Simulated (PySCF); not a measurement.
CuF (charge +1, doublet)

```json
{"atom": "Cu", "x (Å)": "0.0000", "y (Å)": "0.0000", "z (Å)": "-0.3935"}
{"atom": "F", "x (Å)": "0.0000", "y (Å)": "0.0000", "z (Å)": "1.3035"}
```

The calculation used PBE0/cc-pVDZ(-PP), non-relativistic Hamiltonian with scalar-relativistic core potentials where named, at a bond length of 1.697 Å in PySCF.

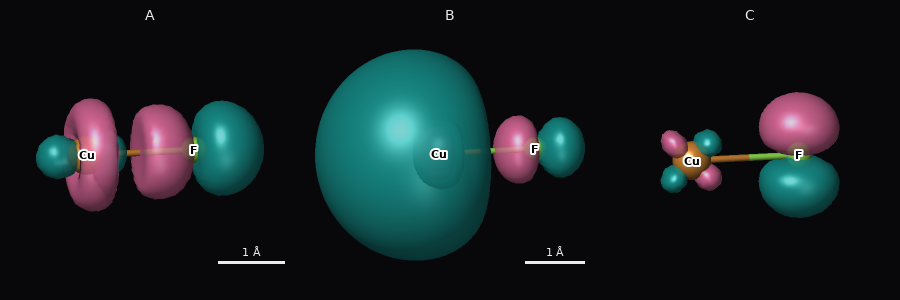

Figure 1. Three frontier α-spin orbitals, each drawn at the value that holds 80 % of its norm (teal and pink are the two phases), in no order; of a degenerate pair one member is drawn.

### Label each orbital by symmetry, say whether it is occupied, and order them by energy.

Orbital A: σ, occupied in this spin, −18.67 eV; shared between the atoms (Cu 35 %, F 65 %).
Orbital C: π, occupied in this spin, −17.40 eV; mainly on F (85 %).
Orbital B: σ, empty in this spin, −11.03 eV; mainly on Cu (95 %).

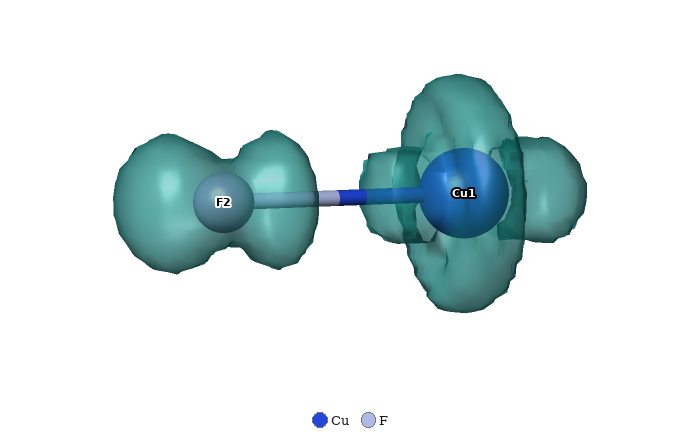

Figure 2. Isosurfaces of the spin density at +0.1 (teal) and −0.1 e/Å³ (pink), seen from one side.

### Describe the spin distribution.

The unpaired spin (1 electron) lies mostly on Cu1 (about 0.8) and F2 (about 0.2), in electrons by Hirshfeld's partition. Only one sign reaches the isovalue.

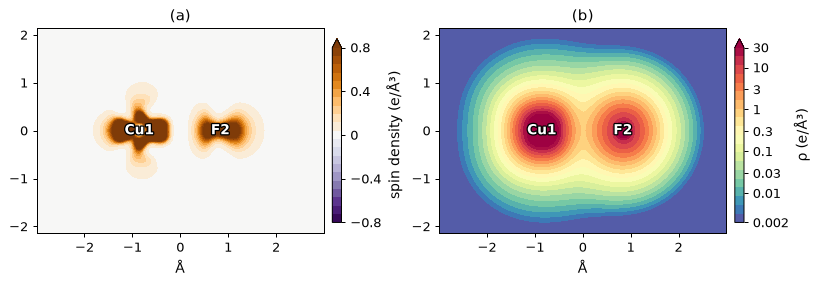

Figure 3. (a) spin density (α minus β); (b) electron density on a plane that holds the molecular axis.

### Read the bonding off the picture.

The plane passes through Cu and F nuclei.
Cu–F (1.70 Å): ρ is about 0.97 e/Å³ halfway.

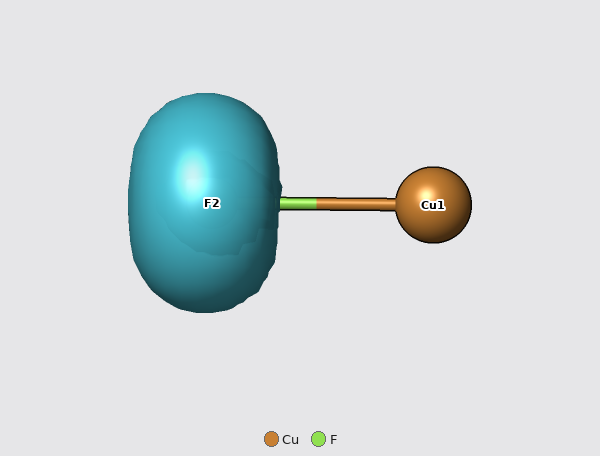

Figure 4. Isosurface of the electron localisation function at 0.75 (cyan), seen from one side. Only the valence region is drawn (cores and ρ < 0.01 e/Å³ removed).

### Describe the localisation domains.

The surface consists of one region wrapped around F (its valence shell). Profiles from the grid: Cu–F (1.70 Å): the ELF peaks at about 0.80 in the valence shell of F, 0.6 Å from its nucleus, and is about 0.20 at the midpoint.
